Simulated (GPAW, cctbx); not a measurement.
# How the cutoff changes the density of PbF₂

PbF₂, cubic, space group Fm3̄m (No. 225), with a = 5.961 Å. Three structure factors of the conventional cell, by PBE in GPAW, with cutoffs from 300 eV to 750 eV on a 6 × 6 × 6 mesh. The cell and the atoms were relaxed with PBE first.

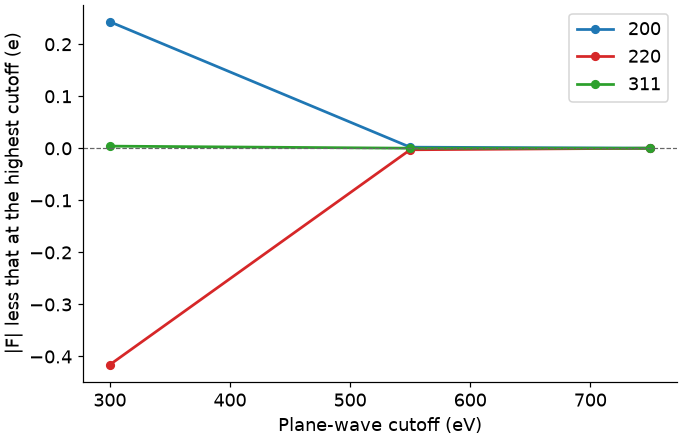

At 300 eV the worst of the three is off by 0.416 e from the last run. From 550 eV on, all three stay within 0.005 e of it. Bonding changes these structure factors by 2.24, 1.60 and 0.28 e.

Unless a measurement is named, the values are calculated.

Measured cost of the runs behind these results (PbF2), on shared hosts:

| program | run | level | atoms | k-mesh | cutoff | hardware | runs | wall time |
| --- | --- | --- | --- | --- | --- | --- | --- | --- |
| GPAW | SCF and density | PBE | 3 | 6×6×6 | 550 eV | 4 MPI ranks of Arm Neoverse V2 | 1 | 6.3 s |
| cctbx | structure factors | – | – | – | – | 1 thread of Arm Neoverse V2 | 3 | 0.25 to 0.3 s each |
| GPAW | SCF and density | PBE | 3 | 6×6×6 | 300 eV | 4 MPI ranks of Arm Neoverse V2 | 1 | 4.4 s |
| GPAW | SCF and density | PBE | 3 | 6×6×6 | 750 eV | 4 MPI ranks of Arm Neoverse V2 | 1 | 7.3 s |

Each time is that of one step. Some steps read the files of earlier runs, which need not all be listed here.
